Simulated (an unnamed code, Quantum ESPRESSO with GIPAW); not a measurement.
# Telling kinds of oxygen apart in CaSiO₃ glass

The model of silicate glass has 40 atoms (Ca₈Si₈O₂₄). It was melted and quenched by classical molecular dynamics and then relaxed with PBE. Each point is one O atom, with its shielding from a GIPAW calculation (PBE, Quantum ESPRESSO) and its coupling from the field gradient by the unnamed code.

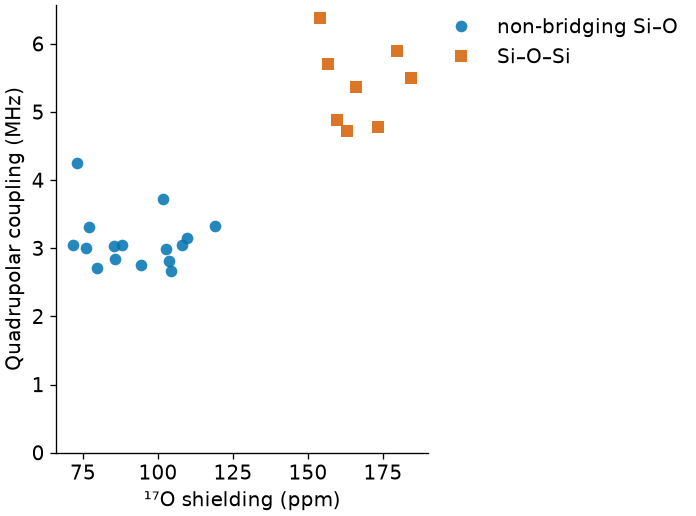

Oxygens bound to one Si and not bridging average 92.5 ppm and oxygens in Si–O–Si bridges 167.1 ppm. The two don't overlap on this axis. The coupling parts them too: 5.4 MHz on average for the second, 3.1 MHz for the first. Computed so, ¹⁷O couplings come out about 10 to 20 % above those measured in silica. The cell is small and was cooled many orders of magnitude faster than a real melt, so the shares of the kinds of atom aren't those of the real glass; how the kinds differ is what it shows.

Measured cost of this study's runs, whether or not they are used above (PBE, CaSiO3, 40 atoms), on shared hosts:

| program | run | k-mesh | cutoff | hardware | wall time |
| --- | --- | --- | --- | --- | --- |
| unnamed code | cell relaxation | 2×2×2 | 420 eV | 4 threads of Arm Neoverse V1 | 7.1 min |
| unnamed code | SCF and fields at the nuclei | 2×2×2 | 420 eV | 4 threads of Arm Neoverse V1 | 31 s |

Each time is that of one step. Some steps read the files of earlier runs, which need not all be listed here.

[This study's Quantum ESPRESSO runs used a patched development version (8.0dev).]
